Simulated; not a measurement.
# The Ga2Se2 bilayer (AB) between two gates, part 3 of 3

How do the bands of the Ga2Se2 bilayer (AB) follow a displacement field between two gates?

Plane-wave DFT, PBE-D3(BJ), built-in PAW (set soft_1); PAW set soft_1 (the session's first sound run).

So far, gap, the smaller of path and mesh (eV): step 3 (gated layer, displacement field 0) 1.50; step 4 (displacement field 0.905 V/nm) 1.50; step 5 (displacement field 1.81 V/nm) 1.48; step 6 (displacement field 2.71 V/nm) 1.44; step 7 (displacement field 3.62 V/nm) 1.39.

## Step 8: Gated layer, displacement field -1.81 V/nm

input.yaml

```yaml
crystal:
  lattice:
    - [3.7711313932, 0.0, 0.0]
    - [-1.8855656966, 3.2658955875, 0.0]
    - [0.0, 0.0, 54.9559129146]
  atoms:
    - { symbol: Se, position: [0.3333333333, 0.6666666667, 0.3839441269] }
    - { symbol: Ga, position: [0.0, 0.0, 0.4054308597] }
    - { symbol: Ga, position: [0.0, 0.0, 0.449920689] }
    - { symbol: Se, position: [0.3333333333, 0.6666666667, 0.4713407153] }
    - { symbol: Se, position: [0.6666666667, 0.3333333333, 0.5286397999] }
    - { symbol: Ga, position: [0.3333333333, 0.6666666667, 0.5500816698] }
    - { symbol: Ga, position: [0.3333333333, 0.6666666667, 0.5945696117] }
    - { symbol: Se, position: [0.6666666667, 0.3333333333, 0.6160558731] }
  periodic: [true, true, false]
  symmetry: { detect: true }
kpoints:
  mp_grid: { grid: [24, 24, 1] }
  band_path:
    path: [[0, 0, 0], [0.5, 0, 0], [0.33333333, 0.33333333, 0], [0, 0, 0]]
    npoints: 16
hamiltonian:
  xc: pbe
  dispersion: d3bj
  pseudopotentials: { kind: paw, paw: { folder: soft_1 } }
scf:
  occupations: { method: fermi_dirac, width: 0.02585 }
  convergence: { dr2_threshold: 1.0e-10 }
output:
  forces: true
  eigenvalues: true
  dos: { projected: true, e_range: [-3, 3], de: 0.01 }
  write_potential: true
  write_density: true
  volumetric_format: npy
  elf: true
external_charges:
  - { charge: 0, barrier: 10, axis: 3, height: 37.356, sigma: 0.25 }
  - { charge: 0.012316, axis: 3, height: 38.856, sigma: 0.5 }
  - { charge: 0, barrier: 10, axis: 3, height: 17.6, sigma: 0.25 }
  - { charge: -0.012316, axis: 3, height: 16.1, sigma: 0.5 }
```

Run with:

```bash
> dft run input.yaml --threads 4 --pin off --max-ram 16384MiB --backend cpu --events-out ev --progress --plain --runs-dir out
```

Numbers of over 12 decimals in the logs are rounded to 6 here.

The program printed:

```text
[...]
Crystal: 8 atoms, lattice volume = 676.844 Å³
Basis set: ecut = 420 eV, 13275 PW (Γ), exchange–correlation on 54×54×750 points (8 copies of the dense FFT grid, shifted against one another)
Bands: 70, of which v1, the nominal top of the filled ones, is band 58 counted from 1 (57 counted from 0)
Symmetry: 6 space group operations
[...]
k-points: 61 of 576 (time reversal used)
[...]
--- Band table (eV; the first three rows and the last of 61) ---
  k-point 0: bands = [... 54 lower, -6.2330, -6.0846, -6.0846, -5.4514, -3.9274, -3.3455, -2.8923, -2.6721, ... 8 higher]
  k-point 1: bands = [... 54 lower, -6.2598, -6.1259, -6.1118, -5.4229, -3.7700, -3.2333, -2.7625, -2.5393, ... 8 higher]
  k-point 2: bands = [... 54 lower, -6.3433, -6.1894, -6.0648, -5.3967, -3.4191, -2.9714, -2.4655, -2.2359, ... 8 higher]
  k-point 60: bands = [... 54 lower, -7.4468, -7.3253, -7.2281, -7.0241, -3.3746, -3.0804, -2.5576, -2.3293, ... 8 higher]
[key lines of the parts left out:]
SCF converged after 17 iterations
Free energy (F): -37015.159236 eV
Fermi energy:    -4.617833 eV
```

Elapsed: 3.6 min, on 4 threads of Arm Neoverse V1, shared host; peak memory 2.9 GiB; 14 min of CPU time.

The gap, the smaller of path and mesh, is 1.469 eV.

## Step 9: The series together

This step: plane-wave DFT, PBE-D3(BJ), built-in PAW (set soft_1); response to a displacement field between two gates; PAW set soft_1.

The potential behind each gate is read from every run and counted from the uncharged case.

This step gave:

| Quantity | Value |
| --- | --- |
| electrostatic distance between the gates | 9.237 Å |
| geometric distance between the gates | 22.76 Å |

Electron's potential behind the upper gate less behind the lower, less the value without field. Step of the electron's potential energy between the gates against displacement field D/eps0:

```
displacement field D/eps0 (V/nm)  step of the electron's potential energy between the gates (eV)
                           -1.81                                                           -1.67
                            0.00                                                               0
                            0.90                                                           0.836
                            1.81                                                            1.67
                            2.71                                                            2.51
                            3.62                                                            3.34
```

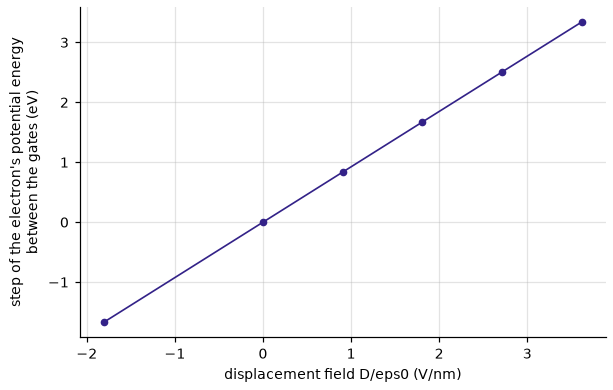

Step of the electron's potential energy between the gates against displacement field D/eps0.

The smaller of the gaps on the path and on the k-mesh, counted as 0 under 0.03 eV. The gap by displacement field D/eps0:

| displacement field D/eps0 (V/nm) | gap (eV) |
| --- | --- |
| -1.81 | 1.47 |
| 0.00 | 1.50 |
| 0.90 | 1.50 |
| 1.81 | 1.48 |
| 2.71 | 1.44 |
| 3.62 | 1.39 |

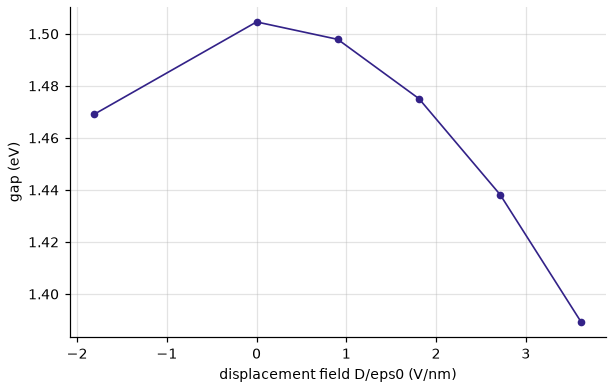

Gap against displacement field D/eps0.

By hand: 3.62 V/nm over the 22.76 Å between the sheets would give 8.24 V in vacuum; the run has 3.34 V, as over 9.23 Å.

## Step 10: A changed input

This step: plane-wave DFT, PBE-D3(BJ), built-in PAW.

An input spoilt on purpose, to show how the run answers: it repeats the earlier run at 0.905 V/nm with scf.occupations from method: fermi_dirac, width: 0.02585 removed, and scf.max_iter set to 80.

input.yaml, the sections that differ from step 8:

```yaml
scf:
  convergence: { dr2_threshold: 1.0e-10 }
  max_iter: 80
output:
  forces: true
  eigenvalues: true
  write_potential: true
  write_density: true
  volumetric_format: npy
external_charges:
  - { charge: 0, barrier: 10, axis: 3, height: 37.356, sigma: 0.25 }
  - { charge: -0.006158, axis: 3, height: 38.856, sigma: 0.5 }
  - { charge: 0, barrier: 10, axis: 3, height: 17.6, sigma: 0.25 }
  - { charge: 0.006158, axis: 3, height: 16.1, sigma: 0.5 }
# crystal, kpoints, hamiltonian: as in step 8
```

The program printed:

```text
Error: YAML parse error: `scf.occupations.method` is required: fixed only where the cell keeps a band gap throughout the run, explicit beside scf.occupations.values (under evaluate: without them), else a smearing such as fermi_dirac (scf.occupations.width is optional; its entry in the input reference gives the default)
```

Wall time 0.02 s (4 threads); peak memory 0.023 GiB.

The program refused the input before any cycle.

The program's message: “Error: YAML parse error: `scf.occupations.method` is required: fixed only where the cell keeps a band gap throughout the run, explicit beside scf.occupations.values (under evaluate: without them), els …”

The fault put into the input: no occupation method.

## Step 11: The same run with other settings

This step: plane-wave DFT, PBE-D3(BJ), built-in PAW (set soft_1).

Another changed input: it repeats the earlier run at 0.905 V/nm with scf.occupations.method from fermi_dirac to methfessel_paxton and scf.occupations.width from 0.02585 to 0.005.

input.yaml: that of step 10 with these lines changed.

```diff
@@ -26,4 +26,4 @@
 scf:
+  occupations: { method: methfessel_paxton, width: 0.005 }
   convergence: { dr2_threshold: 1.0e-10 }
-  max_iter: 80
 output:
```

The program printed:

```text
[...]
Crystal: 8 atoms, lattice volume = 676.844 Å³
Basis set: ecut = 420 eV, 13275 PW (Γ), exchange–correlation on 54×54×750 points (8 copies of the dense FFT grid, shifted against one another)
Bands: 70, of which v1, the nominal top of the filled ones, is band 58 counted from 1 (57 counted from 0)
Symmetry: 6 space group operations
[...]
k-points: 61 of 576 (time reversal used)
[...]
SCF iter  17: F=-37015.166949 eV  HF=-37015.166949 eV  |F-HF|=3.64e-10  |Δ(HF+E_count)|=  6.11e-10  S|Δr|=    0.00e0  Δρ=4.25e-8  dr2=1.90e-11  ethr=1.00e-12  ⟨swp⟩=19.3  Hψ=36310  notcnv=0
SCF 1 converged in 17 iterations: F = -37015.166949 eV  dr2 = 1.90e-11
[...]
SCF converged after 17 iterations
Stability not checked: this state was not tested for a lower state beside it, because cold or Methfessel-Paxton smearing, or corrected tetrahedra, fill the levels in a way that the test cannot read (fill_not_monotonic; see scf.lower_state_search)
Free energy (F): -37015.166949 eV
[...]
Internal energy: -37015.166949 eV  (E = F + TS)
E sigma→0 (E₀):  -37015.166949 eV
Fermi energy:    -4.661455 eV
Step filling:    the computed levels leave a gap of 1.4979 eV = 299.6 smearing widths at the electron count; against every level under it full and every level over it empty, smearing changes F+E_penalty+E_count by +0.00e0 meV and its σ→0 estimate by +0.00e0 meV
[...]
--- Forces (eV/Å), atoms and charges each counted from 1 ---
  atom   1  Se     0.00000000     0.00000000    -0.00767337
  atom   2  Ga     0.00000000     0.00000000     0.01564126
  atom   3  Ga     0.00000000     0.00000000     0.01257547
  atom   4  Se     0.00000000     0.00000000    -0.01171392
  atom   5  Se    -0.00000000     0.00000000    -0.01331593
  atom   6  Ga     0.00000000     0.00000000     0.01271529
  atom   7  Ga     0.00000000     0.00000000     0.01151880
  atom   8  Se    -0.00000000     0.00000000    -0.01885395
  external charge   1     0.00000000     0.00000000     0.00736263
  external charge   2     0.00000000     0.00000000    -0.00027875
  external charge   3     0.00000000     0.00000000    -0.00825662
  external charge   4     0.00000000     0.00000000     0.00027837
  max |Σ_I F_I| component, the external charges' with the atoms': 7.16e-7 eV/Å
--- Band table (eV; the first three rows and the last of 61) ---
  k-point 0: bands = [... 54 lower, -6.2502, -6.1653, -6.1653, -5.4598, -3.9125, -3.3539, -2.8285, -2.7406, ... 8 higher]
  k-point 1: bands = [... 54 lower, -6.2774, -6.1917, -6.1201, -5.4333, -3.7520, -3.2448, -2.6974, -2.6084, ... 8 higher]
  k-point 2: bands = [... 54 lower, -6.3556, -6.2671, -6.0496, -5.4104, -3.3938, -2.9908, -2.3970, -2.3064, ... 8 higher]
  k-point 60: bands = [... 54 lower, -7.4391, -7.3848, -7.1632, -7.0818, -3.2347, -3.2318, -2.4635, -2.4051, ... 8 higher]
```

The job ended after 3.5 min (4 threads; peak memory 2.5 GiB).

This step gave:

| Item | Value |
| --- | --- |
| gap on the k-mesh | 1.498 eV |
| gap along the path | 1.499 eV |
| smallest direct gap along the path | 1.547 eV |
| gap, the smaller of path and mesh | 1.498 eV |
| potential beyond the upper barrier and gate, less the barrier, from the Fermi level | 5.067 eV |

The electronic bands at the labelled points (eV, zero at the Fermi level of the run, which the smearing sets inside the gap):

```csv
point,band 55,band 56,band 57,band 58,band 59,band 60,band 61,band 62
Γ,-1.59,-1.50,-1.50,-0.80,0.75,1.31,1.83,1.92
M,-2.81,-2.69,-2.41,-2.34,0.95,1.05,1.32,1.45
K,-2.78,-2.72,-2.50,-2.42,1.43,1.43,2.20,2.26
Γ,-1.59,-1.50,-1.50,-0.80,0.75,1.31,1.83,1.92
```

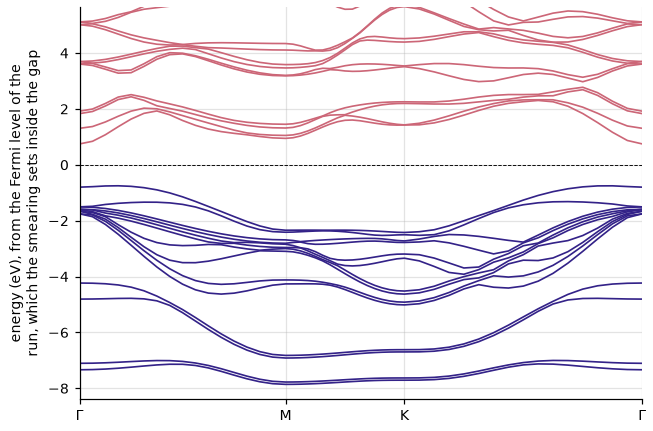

Electronic bands along the path; lines of filled and empty bands in two colours.

```csv
quantity,this run,earlier run,difference
gap along the path (eV),1.499,1.499,2.0e-6
smallest direct gap along the path (eV),1.547,1.547,1.0e-6
gap on the k-mesh (eV),1.498,1.498,8.0e-7
"potential beyond the upper barrier and gate, less the barrier, from the Fermi level (eV)",5.067,5.023,0.044
```

What moves beyond 0.01 in its unit (for the dipole 0.5 % and 5e-5 e·Å): potential beyond the upper barrier and gate, less the barrier, from the Fermi level (+0.0436 eV).

## Step 12: Results

```json
{
 "gap with uncharged gates": "1.50 eV",
 "electrostatic distance between the gates": "9.24 Å",
 "geometric distance between the gates": "22.8 Å",
 "gap at 3.62 V/nm": "1.39 eV"
}
```

What this shows: The gap goes from 1.50 to 1.39 eV at 3.6 V/nm. The layers screen the field: the voltage is that of a vacuum gap 13.5 Å narrower than the real distance. The gates are charged sheets behind model barriers, not atoms. Gaps are the smaller of those on the path and on the mesh; band edges between these points would make them smaller still. Spin-orbit coupling is left out.

[Logs are printed without paths, hosts, clocks, repeated set-up lines and the standing remarks that a program may print on its own settings, such as how far it seeks lower states.]

[Hosts, paths, dates, database ids (printed as entryN), source tags and the programs' standing remarks are cut or masked in the printed files.]

[Maps of the electrostatic potential energy from the program leave out the sawtooth potential of an applied field or a dipole correction, so their vacuum need not be flat; planar profiles and work functions include it.]
